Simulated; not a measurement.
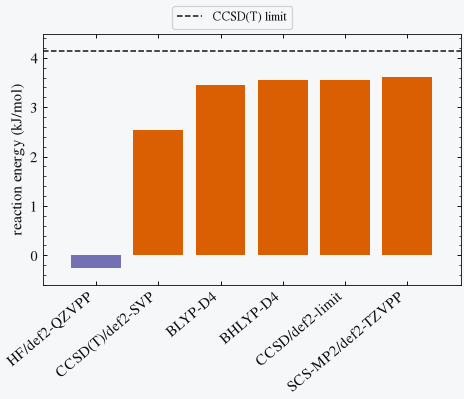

Electronic reaction energy of C₃H₈Cl₂OSn (CC[O][Sn]([CH3])([Cl])[Cl]) + InH₂OCl ([OH][InH][Cl]) → C₂H₆ClInO (CC[O][InH][Cl]) + CH₄Cl₂OSn ([CH3][Sn]([OH])([Cl])[Cl]) (SMILES in brackets) at several levels (functionals in def2-TZVPP unless a basis is named), isolated molecules at PBE0-D4 triple-zeta geometries, minima by their frequencies, no zero-point or thermal terms. The line is frozen-core CCSD(T) at the basis limit (MP2 extrapolated from triple and quadruple zeta, plus CCSD(T) less MP2 in a smaller set). The distance of CCSD(T)/def2-SVP and SCS-MP2/def2-TZVPP to the limit includes basis error. Core potentials past Kr.

What range do the values span, the line included?

From −0.2 kJ/mol (HF/def2-QZVPP) to 4.1 kJ/mol (CCSD(T) limit).

Give the values.

```csv
level,kJ/mol,less CCSD(T) limit
HF/def2-QZVPP,−0.2,−4.4
CCSD(T)/def2-SVP,2.5,−1.6
BLYP-D4,3.4,−0.7
BHLYP-D4,3.5,−0.6
CCSD/def2-limit,3.6,−0.6
SCS-MP2/def2-TZVPP,3.6,−0.5
CCSD(T) limit,4.1,0.0
```

Known limits of this run: outer-core shells are correlated without core-valence functions, which makes the correlated values less sure; spin-orbit coupling is left out, and with In and Sn it can shift these values; one conformer of each flexible molecule.
